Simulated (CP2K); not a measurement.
# LiF (SMILES [Li][F]): a chain of runs

Wanted: a single-point energy (RPA@PBE/ccGRB-D), then the energy (RPA@PBE/ccGRB-D), then the energy (RPA@PBE/ccGRB-D), then the energy (RPA@PBE/ccGRB-D), then the energy (RPA@PBE/ccGRB-D) of LiF. 

Program for the calculation: CP2K 2026.2.

## (1) Starting point

The species is LiF (2 atoms), meant as a singlet with charge 0. SMILES: `[Li][F]`. Geometry: a GFN2-xTB relaxation, a rough one for these elements and not checked as a minimum.

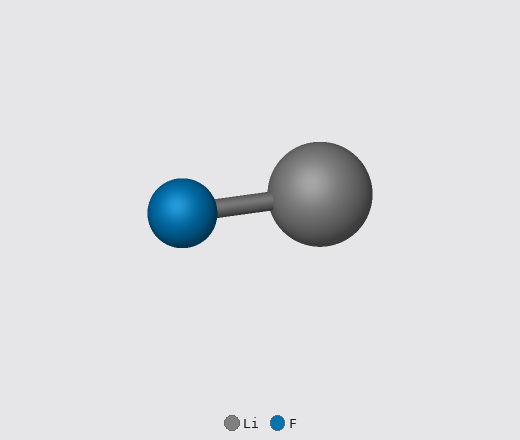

Viewed from a chosen angle; lithium grey, fluorine blue.

## (2) A single-point energy at RPA@PBE/ccGRB-D (density fitting, core potential, fft library FFTW3, minimax 1, quadrature points 10) (run 1)

The input, mol.inp:

```
&GLOBAL
  PROJECT mol
  RUN_TYPE ENERGY
  PRINT_LEVEL MEDIUM
  PREFERRED_FFT_LIBRARY FFTW3
&END GLOBAL
&FORCE_EVAL
  METHOD QS
  &DFT
    BASIS_SET_FILE_NAME BASIS_ccGRB_UZH
    POTENTIAL_FILE_NAME POTENTIAL_UZH
    AUTO_BASIS RI_AUX MEDIUM
    SORT_BASIS EXP
    CHARGE 0
    MULTIPLICITY 1
    &QS
      METHOD GPW
      EPS_DEFAULT 1.0E-10
    &END QS
    &MGRID
      CUTOFF 400
      REL_CUTOFF 50
      NGRIDS 4
    &END MGRID
    &POISSON
      PERIODIC NONE
      POISSON_SOLVER MULTIPOLE
    &END POISSON
    &SCF
      SCF_GUESS ATOMIC
      EPS_SCF 1.0E-06
      MAX_SCF 30
      &OT ON
        MINIMIZER CG
        PRECONDITIONER FULL_SINGLE_INVERSE
      &END OT
      &OUTER_SCF
        EPS_SCF 1.0E-06
        MAX_SCF 10
      &END OUTER_SCF
    &END SCF
    &XC
      &XC_FUNCTIONAL
        &GGA_X_PBE
        &END GGA_X_PBE
        &GGA_C_PBE
        &END GGA_C_PBE
      &END XC_FUNCTIONAL
      &WF_CORRELATION
        &RI_RPA
          QUADRATURE_POINTS 10
          MINIMAX_QUADRATURE T
          &HF
            FRACTION 1
            &SCREENING
              EPS_SCHWARZ 1.0E-09
              SCREEN_ON_INITIAL_P F
            &END SCREENING
            &INTERACTION_POTENTIAL
              POTENTIAL_TYPE COULOMB
            &END INTERACTION_POTENTIAL
            &MEMORY
              MAX_MEMORY 1050
            &END MEMORY
          &END HF
        &END RI_RPA
        MEMORY 900
        &INTEGRALS
          ERI_METHOD OS
        &END INTEGRALS
        &LOW_SCALING
        &END LOW_SCALING
      &END WF_CORRELATION
    &END XC
    &PRINT
      &MOMENTS
        PERIODIC F
        REFERENCE COM
        MAX_MOMENT 1
      &END MOMENTS
      &MO_CUBES
        NLUMO 1
        NHOMO -1
        WRITE_CUBE F
      &END MO_CUBES
      &HIRSHFELD OFF
      &END HIRSHFELD
    &END PRINT
  &END DFT
  &SUBSYS
    &CELL
      ABC [angstrom] 10.7 9.8 10.1
      PERIODIC NONE
    &END CELL
    &COORD
      Li    -0.647950     0.212950    -0.336390
      F      0.647950    -0.212950     0.336390
    &END COORD
    &TOPOLOGY
      &CENTER_COORDINATES
      &END CENTER_COORDINATES
    &END TOPOLOGY
    &KIND Li
      BASIS_SET ccGRB-D-q3
      POTENTIAL GTH-PBE-q3
    &END KIND
    &KIND F
      BASIS_SET ccGRB-D-q7
      POTENTIAL GTH-PBE-q7
    &END KIND
  &END SUBSYS
&END FORCE_EVAL
```

Launch:

```bash
$ OMP_NUM_THREADS=1 cp2k.psmp -i mol.inp -o mol.out
```

Log:

```text
CP2K| version string:                                       CP2K version 2026.2
[...]
 GLOBAL| Method name                                                        CP2K
[...]
 GLOBAL| Run type                                                         ENERGY
[...]
 DFT| Spin restricted Kohn-Sham (RKS) calculation                            RKS
 DFT| Multiplicity                                                             1
[...]
 DFT| Charge                                                                   0
[...]
 FUNCTIONAL| GGA_X_PBE:
[...]
 FUNCTIONAL| GGA_C_PBE:
[...]
 QS| Method:                                                                 GPW
[...]
 QS| Density cutoff [a.u.]:                                                200.0
[...]
 QS| Relative density cutoff [a.u.]:                                        25.0
[...]
                             - Atoms:                                          2
[...]
                             - Spherical basis functions:                     27
[...]
 Number of electrons:                                                         10
[...]
     1 OT CG       0.80E-01    1.4     0.32415562       -31.2698134776 -3.13E+01
[...]
    29 OT CG       0.56E-01    1.3     0.00000076       -31.7268714134 -3.29E-11
  *** SCF run converged in    29 steps ***
[...]
  Overlap energy of the core charge distribution:               0.00000000174856
  Self energy of the core charge distribution:                -70.70443079468257
  Core Hamiltonian energy:                                     18.51601362445838
  Hartree energy:                                              27.02390205599182
  Exchange-correlation energy:                                 -6.56235630094620
  Total energy:                                               -31.72687141343000
[...]
 ENERGY| Total FORCE_EVAL ( QS ) energy [hartree]            -31.546975146256273
[...]
```

It took 62 s on 1 thread of AMD EPYC 9R14 (Zen 4), shared host; peak memory 0.89 GiB.

## (3) The energy at RPA@PBE/ccGRB-D (density fitting, core potential, fft library FFTW3, fftw plan MEASURE, minimax 1, quadrature points 10) (run 2)

The input, qs.inp:

```
&FORCE_EVAL
  METHOD QS
  &DFT
    BASIS_SET_FILE_NAME BASIS_ccGRB_UZH
    POTENTIAL_FILE_NAME POTENTIAL_UZH
    AUTO_BASIS RI_AUX MEDIUM
    SORT_BASIS EXP
    &QS
      METHOD GPW
      EPS_DEFAULT 1.0E-10
    &END QS
    &MGRID
      CUTOFF 400
      REL_CUTOFF 50
      NGRIDS 4
    &END MGRID
    &POISSON
      PERIODIC NONE
      POISSON_SOLVER MULTIPOLE
    &END POISSON
    &SCF
      SCF_GUESS ATOMIC
      EPS_SCF 1.0E-06
      MAX_SCF 30
      &OT
        MINIMIZER CG
        PRECONDITIONER FULL_SINGLE_INVERSE
      &END OT
      &OUTER_SCF
        EPS_SCF 1.0E-06
        MAX_SCF 10
      &END OUTER_SCF
    &END SCF
    &XC
      &XC_FUNCTIONAL
        &GGA_X_PBE
        &END GGA_X_PBE
        &GGA_C_PBE
        &END GGA_C_PBE
      &END XC_FUNCTIONAL
      &WF_CORRELATION
        &RI_RPA
          QUADRATURE_POINTS 10
          MINIMAX_QUADRATURE T
          &HF
            FRACTION 1
            &SCREENING
              EPS_SCHWARZ 1.0E-09
            &END SCREENING
            &MEMORY
              MAX_MEMORY 1050
            &END MEMORY
          &END HF
        &END RI_RPA
        MEMORY 900
        &INTEGRALS
          ERI_METHOD OS
        &END INTEGRALS
        &LOW_SCALING
        &END LOW_SCALING
      &END WF_CORRELATION
    &END XC
    &PRINT
      &MOMENTS
        PERIODIC F
        REFERENCE COM
        MAX_MOMENT 1
      &END MOMENTS
      &MO_CUBES
        NLUMO 1
        NHOMO -1
        WRITE_CUBE F
      &END MO_CUBES
      &HIRSHFELD OFF
      &END HIRSHFELD
    &END PRINT
  &END DFT
  &SUBSYS
    &CELL
      ABC 10.7 9.8 10.1
      PERIODIC NONE
    &END CELL
    &COORD
      Li    -0.647950     0.212950    -0.336390
      F      0.647950    -0.212950     0.336390
    &END COORD
    &TOPOLOGY
      &CENTER_COORDINATES
      &END CENTER_COORDINATES
    &END TOPOLOGY
    &KIND Li
      BASIS_SET ccGRB-D-q3
      POTENTIAL GTH-PBE-q3
    &END KIND
    &KIND F
      BASIS_SET ccGRB-D-q7
      POTENTIAL GTH-PBE-q7
    &END KIND
  &END SUBSYS
&END FORCE_EVAL

&GLOBAL
  PROJECT_NAME qs
  RUN_TYPE ENERGY
  PRINT_LEVEL MEDIUM
  PREFERRED_FFT_LIBRARY FFTW3
  FFTW_PLAN_TYPE MEASURE
&END GLOBAL
```

Launch:

```bash
$ OMP_NUM_THREADS=1 cp2k.psmp -i qs.inp -o qs.out
```

Log:

```text
CP2K| version string:                                       CP2K version 2026.2
[...]
 GLOBAL| Method name                                                        CP2K
[...]
 GLOBAL| Run type                                                         ENERGY
[...]
 DFT| Spin restricted Kohn-Sham (RKS) calculation                            RKS
 DFT| Multiplicity                                                             1
[...]
 DFT| Charge                                                                   0
[...]
 FUNCTIONAL| GGA_X_PBE:
[...]
 FUNCTIONAL| GGA_C_PBE:
[...]
 QS| Method:                                                                 GPW
[...]
 QS| Density cutoff [a.u.]:                                                200.0
[...]
 QS| Relative density cutoff [a.u.]:                                        25.0
[...]
                             - Atoms:                                          2
[...]
                             - Spherical basis functions:                     27
[...]
 Number of electrons:                                                         10
[...]
     1 OT CG       0.80E-01    1.4     0.32415562       -31.2698134776 -3.13E+01
[...]
    29 OT CG       0.56E-01    1.2     0.00000076       -31.7268714134 -3.29E-11
  *** SCF run converged in    29 steps ***
[...]
  Overlap energy of the core charge distribution:               0.00000000174856
  Self energy of the core charge distribution:                -70.70443079468257
  Core Hamiltonian energy:                                     18.51601360785279
  Hartree energy:                                              27.02390206903505
  Exchange-correlation energy:                                 -6.56235629738385
  Total energy:                                               -31.72687141343002
[...]
 ENERGY| Total FORCE_EVAL ( QS ) energy [hartree]            -31.546975147062184
[...]
```

Wall time 62 s (1 thread of AMD EPYC 9R14 (Zen 4), shared host); peak memory 0.92 GiB.

Runs 3 to 4 aren't shown in full; the table further down has their settings and results.

## (4) The energy at RPA@PBE/ccGRB-D (density fitting, core potential, minimax 1, pw grid NS-HALFSPACE, quadrature points 10) (run 5)

The input, mol.inp:

```
&GLOBAL
   PROJECT mol
   RUN_TYPE ENERGY
   PRINT_LEVEL MEDIUM
&END GLOBAL

&FORCE_EVAL
   METHOD QUICKSTEP
   &DFT
      BASIS_SET_FILE_NAME BASIS_ccGRB_UZH
      POTENTIAL_FILE_NAME POTENTIAL_UZH
      AUTO_BASIS RI_AUX MEDIUM
      SORT_BASIS EXP
      &QS
         METHOD GPW
         EPS_DEFAULT 1.0E-10
         PW_GRID NS-HALFSPACE
      &END QS
      &MGRID
         CUTOFF 400
         REL_CUTOFF 50
         NGRIDS 4
      &END MGRID
      &POISSON
         PERIODIC NONE
         POISSON_SOLVER MULTIPOLE
      &END POISSON
      &SCF
         SCF_GUESS ATOMIC
         EPS_SCF 1.0E-06
         MAX_SCF 30
         &OT
            MINIMIZER CG
            PRECONDITIONER FULL_SINGLE_INVERSE
         &END OT
         &OUTER_SCF
            EPS_SCF 1.0E-06
            MAX_SCF 10
         &END OUTER_SCF
      &END SCF
      &XC
         &XC_FUNCTIONAL
            &GGA_X_PBE
            &END GGA_X_PBE
            &GGA_C_PBE
            &END GGA_C_PBE
         &END XC_FUNCTIONAL
         &WF_CORRELATION
            &RI_RPA
               QUADRATURE_POINTS 10
               MINIMAX_QUADRATURE T
               &HF
                  FRACTION 1
                  &SCREENING
                     EPS_SCHWARZ 1.0E-09
                  &END SCREENING
                  &MEMORY
                     MAX_MEMORY 1050
                  &END MEMORY
               &END HF
            &END RI_RPA
            MEMORY 900
            &INTEGRALS
               ERI_METHOD OS
            &END INTEGRALS
            &LOW_SCALING
            &END LOW_SCALING
         &END WF_CORRELATION
      &END XC
      &PRINT
         &MOMENTS
            PERIODIC F
            REFERENCE COM
            MAX_MOMENT 1
         &END MOMENTS
         &MO_CUBES
            NLUMO 1
            NHOMO -1
            WRITE_CUBE F
         &END MO_CUBES
         &HIRSHFELD OFF
         &END HIRSHFELD
      &END PRINT
   &END DFT
   &SUBSYS
      &CELL
         ABC 10.7 9.8 10.1
         PERIODIC NONE
      &END CELL
      &COORD
         Li    -0.647950     0.212950    -0.336390
         F      0.647950    -0.212950     0.336390
      &END COORD
      &TOPOLOGY
         &CENTER_COORDINATES
         &END CENTER_COORDINATES
      &END TOPOLOGY
      &KIND Li
         BASIS_SET ccGRB-D-q3
         POTENTIAL GTH-PBE-q3
      &END KIND
      &KIND F
         BASIS_SET ccGRB-D-q7
         POTENTIAL GTH-PBE-q7
      &END KIND
   &END SUBSYS
&END FORCE_EVAL
```

Launch:

```bash
$ OMP_NUM_THREADS=1 cp2k.psmp mol.inp > mol.out
```

Log:

```text
CP2K| version string:                                       CP2K version 2026.2
[...]
 GLOBAL| Method name                                                        CP2K
[...]
 GLOBAL| Run type                                                         ENERGY
[...]
 DFT| Spin restricted Kohn-Sham (RKS) calculation                            RKS
 DFT| Multiplicity                                                             1
[...]
 DFT| Charge                                                                   0
[...]
 FUNCTIONAL| GGA_X_PBE:
[...]
 FUNCTIONAL| GGA_C_PBE:
[...]
 QS| Method:                                                                 GPW
[...]
 QS| Density cutoff [a.u.]:                                                200.0
[...]
 QS| Relative density cutoff [a.u.]:                                        25.0
[...]
                             - Atoms:                                          2
[...]
                             - Spherical basis functions:                     27
[...]
 Number of electrons:                                                         10
[...]
     1 OT CG       0.80E-01    1.4     0.32426025       -31.2696762261 -3.13E+01
[...]
    29 OT CG       0.44E-01    1.2     0.00000080       -31.7255838576 -2.88E-11
  *** SCF run converged in    29 steps ***
[...]
  Overlap energy of the core charge distribution:               0.00000000174856
  Self energy of the core charge distribution:                -70.70443079468257
  Core Hamiltonian energy:                                     18.51413544419706
  Hartree energy:                                              27.02613472626957
  Exchange-correlation energy:                                 -6.56142323511638
  Total energy:                                               -31.72558385758376
[...]
 ENERGY| Total FORCE_EVAL ( QS ) energy [hartree]            -31.545609004258758
[...]
```

Run time: 65 s. Hardware: 1 thread of AMD EPYC 9R14 (Zen 4), shared host; peak memory 0.68 GiB.

## (5) Overview of the runs

| run | level | fftw plan | extended fft lengths | energy (Eh) | dipole moment (D) | HOMO energy (eV) | LUMO energy (eV) | wall time |
| --- | --- | --- | --- | --- | --- | --- | --- | --- |
| 1 | RPA@PBE/ccGRB-D (density fitting, core potential, fft library FFTW3, minimax 1, quadrature points 10) | – | – | -31.546975 | 5.86 | -6.07 | -1.24 | 62 s |
| 2 | RPA@PBE/ccGRB-D (density fitting, core potential, fft library FFTW3, fftw plan MEASURE, minimax 1, quadrature points 10) | MEASURE | – | -31.546975 | 5.86 | -6.07 | -1.24 | 62 s |
| 3 | RPA@PBE/ccGRB-D (density fitting, core potential, extended fft lengths yes, fft library FFTW3, minimax 1, quadrature points 10) | – | yes | -31.546973 | 5.86 | -6.07 | -1.24 | 60 s |
| 4 | RPA@PBE/ccGRB-D (density fitting, core potential, fft library FFTSG, minimax 1, quadrature points 10) | – | – | -31.546975 | 5.86 | -6.07 | -1.24 | 1.8 min |
| 5 | RPA@PBE/ccGRB-D (density fitting, core potential, minimax 1, pw grid NS-HALFSPACE, quadrature points 10) | – | – | -31.545609 | 5.84 | -6.05 | -1.31 | 65 s |

## (6) What came out

| quantity | value |
| --- | --- |
| run 5, RPA@PBE/ccGRB-D: total energy | -31.54561 Eh |
| run 5, RPA@PBE/ccGRB-D: dipole moment (of the density that the program reports) | 5.84 D |
| run 5, RPA@PBE/ccGRB-D: HOMO energy (PBE Kohn–Sham orbitals) | -6.05 eV |
| run 5, RPA@PBE/ccGRB-D: LUMO energy (PBE Kohn–Sham orbitals) | -1.31 eV |
| run 5, RPA@PBE/ccGRB-D: HOMO–LUMO gap (PBE Kohn–Sham orbitals) | 4.74 eV |
| run 5, RPA@PBE/ccGRB-D: RPA correlation energy | -176.9 mEh |

**Reading.** Of the runs within 0.1 mEh of the first, run 3 is fastest: 60 s against 62 s. Over the runs the total energy spans 0.037 eV, nearly all of it from run 5, RPA@PBE/ccGRB-D, which stands apart from the rest. All runs together took 5.9 min, the longest 1.8 min.
